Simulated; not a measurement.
# ZrN/WSe2/Mg under bias, part 2 of 5

Aim: the current through ZrN/WSe2/Mg at finite bias, with the potential solved under that bias. The lower electrode is ZrN rock salt(111), the upper one Mg hcp(0001); the barrier is WSe2 2H layers (two layers in the relaxed core). In the first transport cell, after relaxation, the nearest pair of electrode and barrier is Zr–Se at 2.71 Å, along the normal, at the lower face and Mg–Se at 2.76 Å, along the normal, at the upper one. All share a net of side 3.3 Å, which strains the lower electrode by +1.5 %, the upper one by +3.5 % and the barrier by +0.0 %, against typed lattice constants near PBE's. The first steps treat the bulk electrodes alone.

PBE+D3(BJ) DFT, plane waves, PAW files (the session's first sound run).

So far: The structure; The strained electrode, 6 atoms, electrode ZrN rock salt(111).

## 3. The strained electrode, 2 atoms, electrode Mg hcp(0001)

System of this step: Mg. Symmetry: P6_3/mmc, No. 194, hexagonal system. Conventional cell: a = 3.300 Å, b = 3.300 Å, c = 5.065 Å, α = 90.00°, β = 90.00°, γ = 120.00°. Nearest to Mg lie 12 Mg at 3.17 to 3.30 Å.

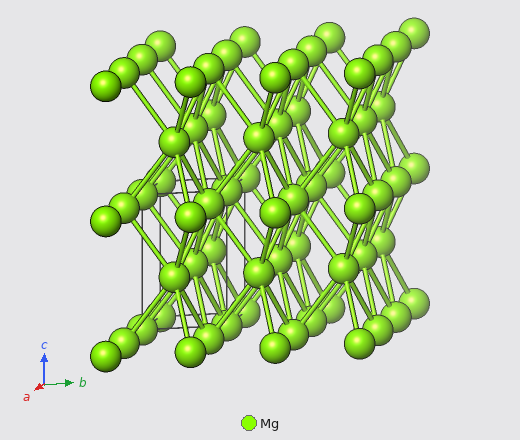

The cell of this step (magnesium green). Bonds to atoms that aren't drawn are left out. 3×3×2 cells are drawn. Some periodic images of atoms are drawn too.

The electrode is held to the junction's net and relaxed along the normal; its spacing is used for the ideal lead layers.

input.yaml

```yaml
crystal:
  lattice:
    - [3.3, 0.0, 0.0]
    - [-1.65, 2.8578838325, 0.0]
    - [0.0, 0.0, 5.0647241379]
  atoms:
    - { symbol: Mg, position: [0.0, 0.0, 0.0] }
    - { symbol: Mg, position: [0.3333333333, 0.6666666667, 0.5] }
kpoints:
  mp_grid: { grid: [12, 12, 6] }
scf:
  occupations: { method: fermi_dirac, width: 0.1 }
  max_iter: 150
hamiltonian:
  xc: pbe
  dispersion: d3bj
relax:
  f_tol: 0.01
  max_steps: 40
  cell: { fix: [a, b, angles] }
```

Started as:

```sh
dft run input.yaml --threads 4 --pin off --max-ram 16384MiB --backend cpu --events-out ev --progress --plain --runs-dir out
```

Numbers of over 12 decimals in the logs are rounded to 6 here.

Log:

```text
[...]
Crystal: 2 atoms, lattice volume = 47.765 Å³
Basis set: ecut = 420 eV, 953 PW (Γ), exchange–correlation on 48×48×72 points (8 copies of the dense FFT grid, shifted against one another)
Bands: 14, of which v1, the nominal top of the filled ones, is band 10 counted from 1 (9 counted from 0)
Symmetry: 24 space group operations
[...]
k-points: 76 of 864
[...]
SCF iter   1: F=—  HF=-3848.150464 eV  |F-HF|=—  |Δ(HF+E_count)|=         —  Δρ=8.91e-4  dr2=4.31e-4  ethr=1.77e-3  ⟨swp⟩=5.1  Hψ=5332  notcnv=0
[...]
SCF iter   6: F=-3848.150053 eV  HF=-3848.150053 eV  |F-HF|=2.66e-10  |Δ(HF+E_count)|=   1.85e-9  Δρ=1.05e-6  dr2=2.00e-10  ethr=5.47e-11  ⟨swp⟩=1.8  Hψ=3285  notcnv=0
SCF 1 converged in 6 iterations: F = -3848.150053 eV  dr2 = 2.00e-10
[...]
relax step   1: F+E_penalty+E_count = -3848.15005261 eV  Δ(F+E_penalty+E_count) = +0.000e0 eV  max|allowed force component| = 0.000e0 eV/Å  Δτ_max = 0.0000 Å  P = -3.025 GPa  Ω = 47.765 Å³  fix = [a, b, alpha, beta, gamma]  reactions: a -3.765, b -3.765 GPa  (6 SCF iters, dr2 threshold 1.00e-7 eV, accepted)
Crystal: 2 atoms, lattice volume = 47.064 Å³
Basis set: ecut = 420 eV, 929 PW (Γ), exchange–correlation on 48×48×72 points (8 copies of the dense FFT grid, shifted against one another)
[...]
SCF iter   3: F=-3848.154492 eV  HF=-3848.154492 eV  |F-HF|=9.39e-9  |Δ(HF+E_count)|=   5.54e-6  Δρ=4.86e-6  dr2=6.82e-9  ethr=1.00e-9  ⟨swp⟩=3.2  Hψ=4133  notcnv=0
SCF 2 converged in 3 iterations: F = -3848.154492 eV  dr2 = 6.82e-9
relax step   2: F+E_penalty+E_count = -3848.15449244 eV  Δ(F+E_penalty+E_count) = -4.440e-3 eV  max|allowed force component| = 1.156e-17 eV/Å  Δτ_max = 0.0000 Å  P = -2.551 GPa  Ω = 47.064 Å³  energy of the carried Pulay correction = +1.272e-5 eV  fix = [a, b, alpha, beta, gamma]  reactions: a -3.594, b -3.594 GPa  (3 SCF iters, dr2 threshold 2.00e-7 eV, accepted)
Crystal: 2 atoms, lattice volume = 46.761 Å³
[...]
SCF iter   3: F=-3848.154931 eV  HF=-3848.154931 eV  |F-HF|=2.48e-9  |Δ(HF+E_count)|=   1.19e-6  Δρ=2.58e-6  dr2=1.72e-9  ethr=1.00e-9  ⟨swp⟩=3.0  Hψ=4120  notcnv=0
SCF 3 converged in 3 iterations: F = -3848.154931 eV  dr2 = 1.72e-9
relax step   3: F+E_penalty+E_count = -3848.15493081 eV  Δ(F+E_penalty+E_count) = -4.384e-4 eV  max|allowed force component| = 1.850e-17 eV/Å  Δτ_max = 0.0000 Å  P = -2.331 GPa  Ω = 46.761 Å³  energy of the carried Pulay correction = +1.829e-5 eV  fix = [a, b, alpha, beta, gamma]  reactions: a -3.500, b -3.500 GPa  (3 SCF iters, dr2 threshold 2.00e-7 eV, accepted)
[...]
SCF iter   4: F=-3848.154910 eV  HF=-3848.154910 eV  |F-HF|=2.27e-12  |Δ(HF+E_count)|=  2.04e-10  Δρ=4.71e-8  dr2=2.04e-13  ethr=1.00e-12  ⟨swp⟩=5.8  Hψ=3966  notcnv=0
SCF 4 converged in 4 iterations: F = -3848.154910 eV  dr2 = 2.04e-13
relax step   4: F+E_penalty+E_count = -3848.15491011 eV  Δ(F+E_penalty+E_count) = +2.069e-5 eV  max|allowed force component| = 2.313e-18 eV/Å  Δτ_max = 0.0000 Å  P = -2.330 GPa  Ω = 46.761 Å³  fix = [a, b, alpha, beta, gamma]  reactions: a -3.499, b -3.499 GPa  stress off target by 9.08e-3 GPa on what of the cell is left free  SCF on the basis re-selected at this cell (its energy is not comparable with the rows above)  (4 SCF iters)
[...]
SCF converged after 4 iterations
Free energy (F): -3848.154910 eV
[...]
Internal energy: -3848.131578 eV  (E = F + TS)
E sigma→0 (E₀):  -3848.143244 eV
Entropy (-TS):   -0.023332 eV (-11.666 meV/atom)
Fermi energy:    5.468139 eV
[...]
--- Stress (GPa, compression-positive) ---
       -3.499441       0.000000       0.000000
        0.000000      -3.499441       0.000000
        0.000000       0.000000       0.009084
  P = ⅓ Tr σ = -2.3299 GPa (-23.299 kbar)
--- Relaxed structure (3 steps of the walk, 3 accepted, 1 SCFs on fresh bases) ---
[...]
cell:  # Å, volume = 46.7606 Å³
    - [3.300000, 0, 0.0]
    - [-1.650000, 2.857884, 0.0]
    - [0.0, 0.0, 4.958169]
  atoms:
    - { symbol: Mg, position: [9.251858539620032e-18, -5.0885221963063393e-17, 0.0] }
    - { symbol: Mg, position: [0.333333, 0.666667, 0.500000] }
```

Wall time 2.2 s (4 threads of Arm Neoverse V1, shared host); peak memory 0.33 GiB; 7.6 s of CPU time.

The steps of the relaxation:

```
step  energy less that of the first step (eV)  largest force component (eV/Å)  pressure (GPa)  volume (Å³)
   1                                   0.0000                          0.0000           -3.02        47.77
   2                                  -0.0044                          0.0000           -2.55        47.06
   3                                  -0.0049                          0.0000           -2.33        46.76
  4*                                  -0.0049                          0.0000           -2.33        46.76
```

Relaxation steps marked * repeat the geometry before them on a plane-wave basis chosen anew for their cell, so energy and pressure can jump there.

The run keeps the 24 symmetry operations that it works with, so distortions that break them were not tested.

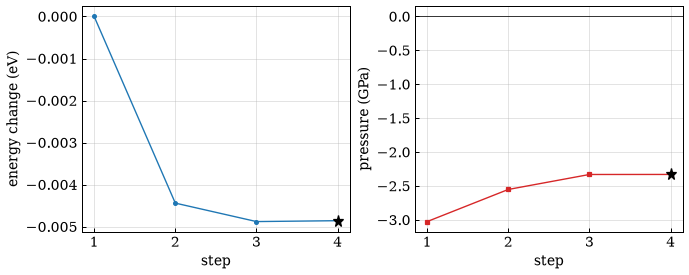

Energy and pressure along the relaxation. Stars mark steps on a basis chosen anew.

```
conventional cell, symmetrised  before  after  change
                         a (Å)   3.300  3.300  +0.0 %
                         b (Å)   3.300  3.300  +0.0 %
                         c (Å)   5.065  4.958  -2.1 %
              volume (Å³/atom)   23.88  23.38  -2.1 %
```

The relaxed structure:

```cif
data_structure
_symmetry_space_group_name_H-M 'P 1'
_symmetry_Int_Tables_number 1
_cell_length_a 3.3000
_cell_length_b 3.3000
_cell_length_c 4.9582
_cell_angle_alpha 90.000
_cell_angle_beta 90.000
_cell_angle_gamma 120.000
_cell_volume 46.76
loop_
_atom_site_label
_atom_site_type_symbol
_atom_site_fract_x
_atom_site_fract_y
_atom_site_fract_z
_atom_site_occupancy
Mg1 Mg 0.00000 0.00000 0.00000 1
Mg2 Mg 0.33333 0.66667 0.50000 1
```

Numbers from this step:

```
free energy  : -3848.1549 eV
Fermi energy : 5.468 eV
pressure     : -2.330 GPa
```

The cell shrank by 2.1 % in volume.

## 4. Relaxing the interfaces

System of this step: ZrN/WSe2/Mg. The cell holds 14 atoms: 2 N, 2 Zr, 4 Se, 2 W and 4 Mg. Cell: a = 3.300 Å, b = 3.300 Å, c = 43.225 Å, α = 90.0°, β = 90.0°, γ = 120.0°. Vacuum lies along c.

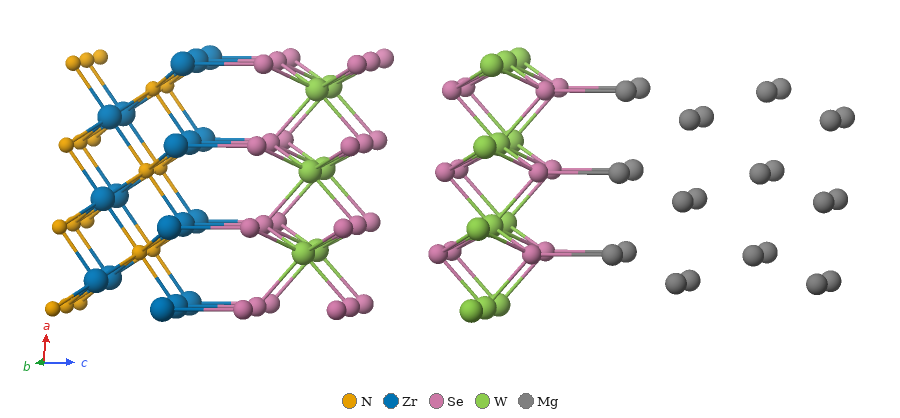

The cell of this step (nitrogen orange, zirconium blue, selenium pink, tungsten green, magnesium grey). Bonds to atoms that aren't drawn are left out. 3×2×1 cells are drawn. Some periodic images of atoms are drawn too.

The starting distances are typed guesses, too rough for a quantity that is exponential in distance. A short slab in vacuum serves: only the barrier and the layers next to it are taken over, and later cells can add or drop layers in the barrier's middle. The dipole correction removes the field that unlike faces would set up across the vacuum. Dispersion is added because the sheets are held by van der Waals forces.

input.yaml

```yaml
crystal:
  lattice:
    - [3.3, 0.0, 0.0]
    - [-1.65, 2.8578838325, 0.0]
    - [0.0, 0.0, 43.2252442116]
  atoms:
    - { symbol: "N", position: [0.0, 0.0, 0.1850770342] }
    - { symbol: Zr, position: [0.33333333, 0.66666667, 0.215484867] }
    - { symbol: "N", position: [0.66666667, 0.33333333, 0.2458926999] }
    - { symbol: Zr, position: [0.0, 0.0, 0.2763005328] }
    - { symbol: Se, position: [0.0, 0.0, 0.3433909577] }
    - { symbol: W, position: [0.66666667, 0.33333333, 0.3822571348] }
    - { symbol: Se, position: [0.0, 0.0, 0.421123312] }
    - { symbol: Se, position: [0.66666667, 0.33333333, 0.4943444137] }
    - { symbol: W, position: [0.0, 0.0, 0.5332105908] }
    - { symbol: Se, position: [0.66666667, 0.33333333, 0.572076768] }
    - { symbol: Mg, position: [0.66666667, 0.33333333, 0.6391671929] }
    - { symbol: Mg, position: [0.33333333, 0.66666667, 0.6977524505] }
    - { symbol: Mg, position: [0.66666667, 0.33333333, 0.7563377082] }
    - { symbol: Mg, position: [0.33333333, 0.66666667, 0.8149229658] }
kpoints:
  mp_grid: { grid: [8, 8, 1] }
scf:
  occupations: { method: fermi_dirac, width: 0.1 }
  max_iter: 150
hamiltonian:
  xc: pbe
  dispersion: d3bj
efield:
  axis: 3
  dipole_correction: true
relax:
  f_tol: 0.04
  max_steps: 60
output:
  forces: true
```

Log:

```text
[...]
Crystal: 14 atoms, lattice volume = 407.658 Å³
Basis set: ecut = 420 eV, 8125 PW (Γ), exchange–correlation on 48×48×600 points (8 copies of the dense FFT grid, shifted against one another)
Bands: 100, of which v1, the nominal top of the filled ones, is band 83 counted from 1 (82 counted from 0)
Symmetry: 6 space group operations
[...]
k-points: 10 of 64 (time reversal used)
[...]
SCF iter   1: F=—  HF=-59486.982339 eV  |F-HF|=—  |Δ(HF+E_count)|=         —  Δρ=7.79e-3  dr2=5.94e0  ethr=1.77e-3  p=0.222 e·Å  D=9.87e-2 V/Å  ΔV_dip=-4.27 eV  dr2_dipole=1.12e-2  V_vac-E_F(+/−)=3.59/7.84 eV  ⟨swp⟩=8.4  Hψ=4615  notcnv=0  defer=1
efield: sawtooth ramp at fractional position 0.9500 (placed from the atoms, in the widest stretch of the axis that holds none; the zero of the levels goes with the place), width 0.1000; the density the first Hamiltonian is built on has a dipole p = 0.222 e·Å; the dipole correction subtracts the counter field D = 9.87e-2 V/Å, which shifts the + side's vacuum level by -4.27 eV against the − side's; the planar-averaged density in the ramp window peaks in size at 9.7e-5 e/Å³
[...]
SCF iter   2: F=—  HF=-59486.900830 eV  |F-HF|=—  |Δ(HF+E_count)|=   8.15e-2  Δρ=6.75e-3  dr2=1.87e0  ethr=1.77e-3  p=0.220 e·Å  D=9.78e-2 V/Å  ΔV_dip=-4.23 eV  dr2_dipole=1.44e0  V_vac-E_F(+/−)=3.63/7.86 eV  ⟨swp⟩=2.0  Hψ=1300  notcnv=0  defer=9
[...]
SCF iter   9: F=-59486.851184 eV  HF=-59486.851186 eV  |F-HF|=1.88e-6  |Δ(HF+E_count)|=   3.36e-6  Δρ=1.02e-5  dr2=2.34e-6  ethr=2.41e-8  p=0.221 e·Å  D=9.83e-2 V/Å  ΔV_dip=-4.25 eV  dr2_dipole=4.14e-7  V_vac-E_F(+/−)=3.64/7.89 eV  ⟨swp⟩=4.4  Hψ=3059  notcnv=0
WARN: efield: at this solve's end the planar-averaged density reaches 2.31e-5 e/Å³ inside the ramp window [0.9269, 0.0731] (bound 1e-5 e/Å³), and -1.20e-5 e/Å³ on another of its planes; by the running means of the window's planes the mean density over a ramp is at most 1.78e-5 e/Å³, which is held to the bound (the quickstart, § The vacuum guard, A window that rings); the window's nearer edge stands 4.84 Å from this s [...]
SCF 1 converged in 9 iterations: F = -59486.851184 eV  dr2 = 2.34e-6
[...]
relax step   1: F+E_penalty+E_count = -59486.85118440 eV  Δ(F+E_penalty+E_count) = +0.000e0 eV  max|allowed force component| = 5.230e0 eV/Å  Δτ_max = 0.0000 Å  (9 SCF iters, dr2 threshold 4.00e-5 eV, accepted)
[...]
SCF iter   1: F=—  HF=-59488.502630 eV  |F-HF|=—  |Δ(HF+E_count)|=         —  Δρ=1.66e-2  dr2=3.29e0  ethr=1.98e-3  p=0.221 e·Å  D=9.83e-2 V/Å  ΔV_dip=-4.25 eV  dr2_dipole=5.47e-1  V_vac-E_F(+/−)=3.59/7.84 eV  ⟨swp⟩=1.0  Hψ=3547  notcnv=0  defer=1
efield: sawtooth ramp at fractional position 0.9500 (handed on by an earlier solve), width 0.1000; the density the first Hamiltonian is built on has a dipole p = 0.221 e·Å; the dipole correction subtracts the counter field D = 9.83e-2 V/Å, which shifts the + side's vacuum level by -4.25 eV against the − side's; the planar-averaged density in the ramp window peaks in size at 2.1e-5 e/Å³
[...]
SCF iter   2: F=—  HF=-59488.273698 eV  |F-HF|=—  |Δ(HF+E_count)|=   2.29e-1  Δρ=8.90e-3  dr2=5.52e-1  ethr=1.98e-3  p=0.149 e·Å  D=6.61e-2 V/Å  ΔV_dip=-2.86 eV  dr2_dipole=2.75e-4  V_vac-E_F(+/−)=3.63/6.49 eV  ⟨swp⟩=2.8  Hψ=1644  notcnv=0  defer=2
[...]
SCF iter   8: F=-59488.190737 eV  HF=-59488.190788 eV  |F-HF|=5.05e-5  |Δ(HF+E_count)|=   2.71e-5  Δρ=5.60e-5  dr2=5.56e-5  ethr=6.02e-8  p=0.180 e·Å  D=7.97e-2 V/Å  ΔV_dip=-3.44 eV  dr2_dipole=2.43e-6  V_vac-E_F(+/−)=3.63/7.08 eV  ⟨swp⟩=3.0  Hψ=3481  notcnv=0
[...]
SCF 2 converged in 8 iterations: F = -59488.190737 eV  dr2 = 5.56e-5
relax step   2: F+E_penalty+E_count = -59488.19073732 eV  Δ(F+E_penalty+E_count) = -1.340e0 eV  max|allowed force component| = 2.199e0 eV/Å  Δτ_max = 0.1948 Å  (8 SCF iters, dr2 threshold 1.00e-4 eV, accepted)
[...]
SCF iter   7: F=-59488.657916 eV  HF=-59488.657970 eV  |F-HF|=5.38e-5  |Δ(HF+E_count)|=   1.50e-5  Δρ=7.69e-5  dr2=6.58e-5  ethr=6.02e-8  p=0.071 e·Å  D=3.14e-2 V/Å  ΔV_dip=-1.36 eV  dr2_dipole=2.02e-5  V_vac-E_F(+/−)=3.63/4.99 eV  ⟨swp⟩=3.1  Hψ=3371  notcnv=0
[...]
SCF 3 converged in 7 iterations: F = -59488.657916 eV  dr2 = 6.58e-5
relax step   3: F+E_penalty+E_count = -59488.65791608 eV  Δ(F+E_penalty+E_count) = -4.672e-1 eV  max|allowed force component| = 5.446e-1 eV/Å  Δτ_max = 0.1946 Å  (7 SCF iters, dr2 threshold 1.00e-4 eV, accepted)
[...]
relax step   4: F+E_penalty+E_count = -59488.65578577 eV  Δ(F+E_penalty+E_count) = +2.130e-3 eV  max|allowed force component| = 1.115e0 eV/Å  Δτ_max = 0.1902 Å  (8 SCF iters, dr2 threshold 1.85e-5 eV, rejected (line search))
[...]
relax step   5: F+E_penalty+E_count = -59488.71708524 eV  Δ(F+E_penalty+E_count) = -5.917e-2 eV  max|allowed force component| = 2.089e-1 eV/Å  Δτ_max = 0.0925 Å  (10 SCF iters, accepted)
[...]
relax step   6: F+E_penalty+E_count = -59488.72762853 eV  Δ(F+E_penalty+E_count) = -1.054e-2 eV  max|allowed force component| = 2.356e-1 eV/Å  Δτ_max = 0.0962 Å  (8 SCF iters, dr2 threshold 2.73e-6 eV, accepted)
[...]
relax step   7: F+E_penalty+E_count = -59488.74594719 eV  Δ(F+E_penalty+E_count) = -1.832e-2 eV  max|allowed force component| = 8.855e-2 eV/Å  Δτ_max = 0.1286 Å  (8 SCF iters, dr2 threshold 8.17e-6 eV, accepted)
[...]
relax step   8: F+E_penalty+E_count = -59488.75136501 eV  Δ(F+E_penalty+E_count) = -5.418e-3 eV  max|allowed force component| = 1.045e-1 eV/Å  Δτ_max = 0.1952 Å  (10 SCF iters, accepted)
SCF iter   1: F=—  HF=-59488.759484 eV  |F-HF|=—  |Δ(HF+E_count)|=         —  Δρ=2.25e-3  dr2=2.96e-2  ethr=2.93e-4  p=0.079 e·Å  D=3.51e-2 V/Å  ΔV_dip=-1.52 eV  dr2_dipole=7.86e-4  V_vac-E_F(+/−)=3.57/5.09 eV  ⟨swp⟩=3.2  Hψ=1848  notcnv=0  defer=3
[...]
SCF iter   9: F=-59488.755633 eV  HF=-59488.755633 eV  |F-HF|=5.78e-8  |Δ(HF+E_count)|=   7.23e-8  Δρ=1.29e-6  dr2=4.94e-8  ethr=6.02e-11  p=0.081 e·Å  D=3.58e-2 V/Å  ΔV_dip=-1.55 eV  dr2_dipole=2.23e-8  V_vac-E_F(+/−)=3.57/5.12 eV  ⟨swp⟩=4.9  Hψ=3243  notcnv=0
SCF 9 converged in 9 iterations: F = -59488.755633 eV  dr2 = 4.94e-8
relax step   9: F+E_penalty+E_count = -59488.75563257 eV  Δ(F+E_penalty+E_count) = -4.268e-3 eV  max|allowed force component| = 3.502e-2 eV/Å  Δτ_max = 0.0450 Å  (9 SCF iters, accepted)
SCF converged after 9 iterations
Free energy (F): -59488.755633 eV
[...]
Internal energy: -59488.579847 eV  (E = F + TS)
E sigma→0 (E₀):  -59488.667740 eV
Entropy (-TS):   -0.175785 eV (-12.556 meV/atom)
Fermi energy:    5.955180 eV
Dipole field:    D = 0.035636 V/Å  (p = 0.080283 e·Å, saw-weighted, corrected)
Work function:   Φ+ = 3.5759 eV   Φ− = 5.1163 eV
Levels:          The Fermi level and band energies are counted from a zero that moves with the ramp; work functions are not
[...]
--- Forces (eV/Å), atoms counted from 1 ---
  atom   1  N     -0.00000000    -0.00000000     0.00107106
  atom   2  Zr     0.00000000     0.00000000    -0.00998802
  atom   3  N      0.00000000    -0.00000000     0.02213024
  atom   4  Zr    -0.00000000     0.00000000    -0.02542464
  atom   5  Se     0.00000000    -0.00000000    -0.00899291
  atom   6  W      0.00000000    -0.00000000    -0.01275576
  atom   7  Se     0.00000000    -0.00000000     0.01405657
  atom   8  Se     0.00000000     0.00000000    -0.01733087
  atom   9  W      0.00000000    -0.00000000     0.00033307
  atom  10  Se     0.00000000     0.00000000     0.03501842
  atom  11  Mg    -0.00000000    -0.00000000    -0.00255174
  atom  12  Mg     0.00000000     0.00000000     0.00222274
  atom  13  Mg     0.00000000     0.00000000     0.00074604
  atom  14  Mg     0.00000000     0.00000000     0.00146661
  max |Σ_I F_I| component: 8.03e-7 eV/Å
--- Relaxed structure (9 steps of the walk, 8 accepted, 0 SCFs on fresh bases) ---
  F+E_penalty+E_count = -59488.75563257 eV   max|allowed force component| = 3.502e-2 eV/Å
  atoms:
    - { symbol: N, position: [-3.51192998661681e-17, 3.965082232281337e-17, 0.201611] }
    - { symbol: Zr, position: [0.333333, 0.666667, 0.218672] }
    - { symbol: N, position: [0.666667, 0.333333, 0.257760] }
    - { symbol: Zr, position: [-3.5119299866168596e-17, 3.965082232281238e-17, 0.281726] }
    - { symbol: Se, position: [-3.5119299866168707e-17, 3.965082232281234e-17, 0.344392] }
    - { symbol: W, position: [0.666667, 0.333333, 0.383819] }
    - { symbol: Se, position: [-3.511929986616871e-17, 3.9650822322812313e-17, 0.422514] }
    - { symbol: Se, position: [0.666667, 0.333333, 0.491592] }
    - { symbol: W, position: [-3.5119299866168707e-17, 3.965082232281233e-17, 0.530438] }
    - { symbol: Se, position: [0.666667, 0.333333, 0.569415] }
    - { symbol: Mg, position: [0.666667, 0.333333, 0.633352] }
    - { symbol: Mg, position: [0.333333, 0.666667, 0.689834] }
    - { symbol: Mg, position: [0.666667, 0.333333, 0.747156] }
    - { symbol: Mg, position: [0.333333, 0.666667, 0.805057] }
```

It took 94 s on 4 threads; peak memory 1.3 GiB.

[end of part 2 of 5]

[Logs are printed without paths, hosts, clocks, repeated set-up lines and the standing remarks that a program may print on its own settings, such as how far it seeks lower states.]

[Hosts, paths, dates, database ids (printed as entryN), source tags and the programs' standing remarks are cut or masked in the printed files.]
